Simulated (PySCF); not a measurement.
## Geometry relaxation, with input and output: C$_{2}$H$_{7}$Al

The run: geometry relaxation of C$_{2}$H$_{7}$Al, SMILES [CH3][AlH][CH3]. Method and program: PBE0-D3(BJ)/def2-SVPD geometry optimisation, gas phase (PySCF 2.14.0).

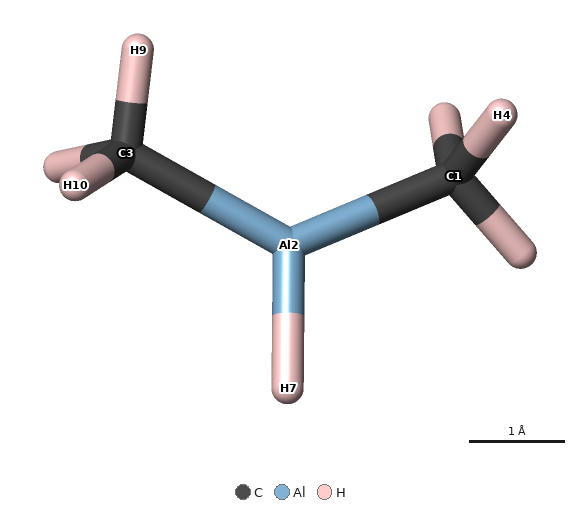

*The input geometry (stick view, seen at a tilt; atoms are numbered from 1 in the order of the input). Sticks mark near contacts.*

Bond lengths as drawn: Al–C 1.99 Å, Al–H 1.55 Å and C–H 1.10 Å.

Input:
```
{"job": {"xc": "PBE0", "basis": "def2-SVPD", "d3": "d3bj", "grid": 2, "kind": "geom"}, "charge": 0, "multiplicity": 1}
C     -1.167274     0.358388     1.327840
Al     0.308053     0.567836     0.008722
C      0.953269    -0.750492    -1.334237
H     -0.912281    -0.315533     2.154242
H     -2.089215    -0.040296     0.888025
H     -1.427568     1.321288     1.784894
H      1.051647     1.930666     0.029263
H      0.554136    -0.564192    -2.338090
H      0.684424    -1.784176    -1.084184
H      2.044808    -0.723490    -1.436474
```

The first line tells a small driver script what to run in PySCF; the rest is the geometry in Å.

Machine: 1 CPU thread, shared host.

Command:
```bash
OMP_NUM_THREADS=1 python <driver script> task.json out
```

Log:
```
step   0  E = -322.50525764  max force = 0.011096
step   1  E = -322.50720100  max force = 0.006820
step   2  E = -322.50740887  max force = 0.001765
step   3  E = -322.50745250  max force = 0.000918
step   4  E = -322.50747443  max force = 0.000842
step   5  E = -322.50747816  max force = 0.000124
optimisation converged
```

Trajectory as extended XYZ (Å, eV, eV/Å), 6 frames, from step=0 to step=5:
```
10
Properties=species:S:1:pos:R:3:forces:R:3 step=0 energy=-8775.81506
C    -1.1673    0.3584    1.3278    0.2685   0.0229  -0.3928
Al    0.3080    0.5678    0.0087   -0.2991  -0.5646  -0.0316
C     0.9533   -0.7505   -1.3342   -0.2602   0.0524   0.5104
H    -0.9123   -0.3155    2.1542    0.1175  -0.1866   0.1289
H    -2.0892   -0.0403    0.8880   -0.1464  -0.1319  -0.1242
H    -1.4276    1.3213    1.7849    0.0446   0.1685   0.0150
H     1.0516    1.9307    0.0293    0.3090   0.5706   0.0076
H     0.5541   -0.5642   -2.3381   -0.1457   0.1311  -0.1852
H     0.6844   -1.7842   -1.0842   -0.0795  -0.1721   0.0307
H     2.0448   -0.7235   -1.4365    0.1911   0.1098   0.0411
10
Properties=species:S:1:pos:R:3:forces:R:3 step=1 energy=-8775.86794
C    -1.1300    0.3317    1.2728    0.0715   0.1739  -0.0653
Al    0.3504    0.6451    0.0102   -0.1856  -0.3507  -0.0159
C     0.9061   -0.7400   -1.2764    0.0301   0.0622   0.1387
H    -0.8546   -0.3700    2.0769    0.0581  -0.0535  -0.0020
H    -2.0239   -0.0936    0.7901    0.0058  -0.0543  -0.0651
H    -1.4418    1.2659    1.7638   -0.0125   0.0240   0.0370
H     1.1103    2.0347    0.0283    0.0754   0.1373  -0.0028
H     0.4851   -0.5634   -2.2799   -0.0282   0.0538  -0.0317
H     0.5984   -1.7549   -0.9830   -0.0562  -0.0206   0.0380
H     2.0000   -0.7555   -1.4028    0.0415   0.0279  -0.0308
10
Properties=species:S:1:pos:R:3:forces:R:3 step=2 energy=-8775.87360
C    -1.1277    0.3353    1.2690   -0.0322   0.0908   0.0144
Al    0.3447    0.6337    0.0108   -0.0161  -0.0334  -0.0059
C     0.9046   -0.7400   -1.2694    0.0432  -0.0410   0.0362
H    -0.8439   -0.3706    2.0684    0.0205  -0.0191  -0.0133
H    -2.0157   -0.0987    0.7802    0.0136  -0.0218  -0.0121
H    -1.4431    1.2681    1.7633   -0.0042  -0.0302   0.0042
H     1.1108    2.0324    0.0255    0.0139   0.0209  -0.0063
H     0.4803   -0.5534   -2.2713   -0.0113   0.0221   0.0024
H     0.5906   -1.7547   -0.9769   -0.0124   0.0069  -0.0067
H     1.9995   -0.7521   -1.3996   -0.0150   0.0050  -0.0130
10
Properties=species:S:1:pos:R:3:forces:R:3 step=3 energy=-8775.87478
C    -1.1248    0.3368    1.2636   -0.0305   0.0472   0.0205
Al    0.3493    0.6409    0.0118    0.0118   0.0257   0.0011
C     0.9011   -0.7403   -1.2607    0.0362  -0.0291   0.0025
H    -0.8331   -0.3749    2.0556    0.0098  -0.0044  -0.0087
H    -2.0037   -0.1074    0.7668    0.0099  -0.0040  -0.0011
H    -1.4521    1.2610    1.7649   -0.0118  -0.0229   0.0067
H     1.1184    2.0422    0.0220   -0.0093  -0.0225  -0.0065
H     0.4719   -0.5482   -2.2599   -0.0059   0.0090   0.0041
H     0.5781   -1.7516   -0.9662    0.0004   0.0096  -0.0090
H     1.9947   -0.7585   -1.3980   -0.0107  -0.0085  -0.0095
10
Properties=species:S:1:pos:R:3:forces:R:3 step=4 energy=-8775.87538
C    -1.1254    0.3417    1.2630   -0.0031  -0.0089  -0.0025
Al    0.3515    0.6438    0.0132    0.0189   0.0433   0.0056
C     0.9022   -0.7417   -1.2563    0.0039  -0.0029  -0.0013
H    -0.8257   -0.3744    2.0485   -0.0001   0.0029   0.0004
H    -1.9963   -0.1120    0.7607   -0.0028   0.0046   0.0052
H    -1.4643    1.2572    1.7710   -0.0056  -0.0056   0.0010
H     1.1227    2.0441    0.0169   -0.0097  -0.0222  -0.0049
H     0.4685   -0.5423   -2.2525   -0.0035  -0.0001   0.0029
H     0.5723   -1.7510   -0.9639    0.0056  -0.0029  -0.0080
H     1.9944   -0.7655   -1.4006   -0.0035  -0.0082   0.0014
10
Properties=species:S:1:pos:R:3:forces:R:3 step=5 energy=-8775.87548
C    -1.1246    0.3420    1.2616    0.0041  -0.0058  -0.0040
Al    0.3541    0.6482    0.0138    0.0003   0.0064   0.0037
C     0.9015   -0.7415   -1.2538    0.0015   0.0058   0.0000
H    -0.8228   -0.3753    2.0453   -0.0007   0.0025   0.0011
H    -1.9931   -0.1141    0.7574   -0.0013   0.0034   0.0020
H    -1.4685    1.2540    1.7720   -0.0034   0.0001   0.0020
H     1.1253    2.0467    0.0148   -0.0022  -0.0061  -0.0027
H     0.4659   -0.5408   -2.2490   -0.0005  -0.0007   0.0005
H     0.5692   -1.7499   -0.9615    0.0021  -0.0009  -0.0022
H     1.9931   -0.7693   -1.4006    0.0001  -0.0045  -0.0004
```

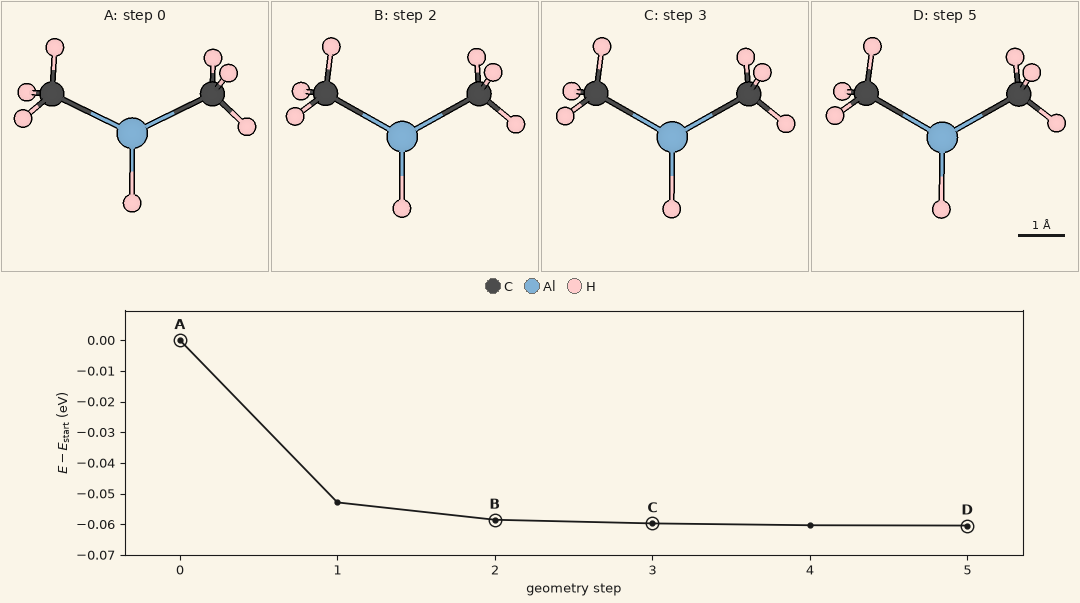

*Frames of the relaxation (ball-and-stick view, seen at a tilt) above the curves, on which the letters mark them (steps are counted from 0).*

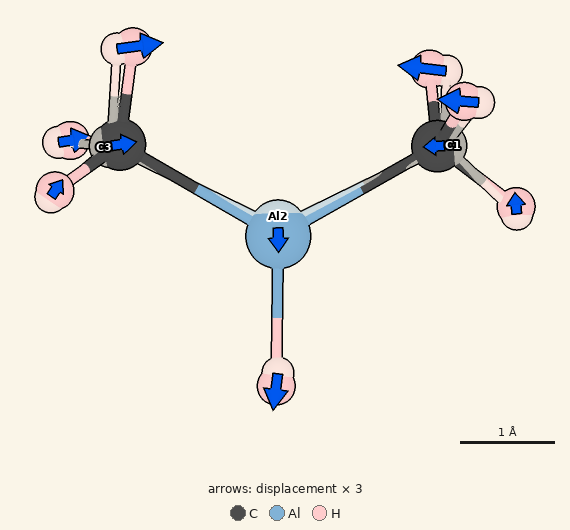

*Start (faint) and end (solid) with the displacements as blue arrows, magnified 3 times (ball-and-stick view, seen at a tilt). The two geometries are laid on each other by the best rigid fit.*

The atom that moves furthest after the best rigid fit is H5 (0.18 Å). By element the largest moves are H 0.18 Å, C 0.10 Å, Al 0.09 Å. Among the contacts that change: Al2–H7 1.553 → 1.597 Å, Al2–C3 1.989 → 1.959 Å, C1–H4 1.096 → 1.104 Å. Among the angles that change: C1–Al2–C3 128.2° → 120.8°, C1–Al2–H7 116.0° → 120.1°, C3–Al2–H7 115.8° → 119.1°. After 5 geometry steps the energy has fallen by 0.060 eV. Largest force component: 0.57 eV/Å at the start, 0.0064 eV/Å at the end. (Atoms are counted from 1 in the order of the input.)

Results in brief:

```json
{"quantity": "outcome", "value": "converged"}
{"quantity": "total energy", "value": "−322.507478 hartree"}
{"quantity": "dipole moment", "value": "0.67 D"}
{"quantity": "point group", "value": "C1"}
{"quantity": "wall time", "value": "27 s"}
{"quantity": "peak memory", "value": "0.55 GiB"}
```

Hardware used: one thread of Arm Neoverse V1. The machine was shared with other jobs.
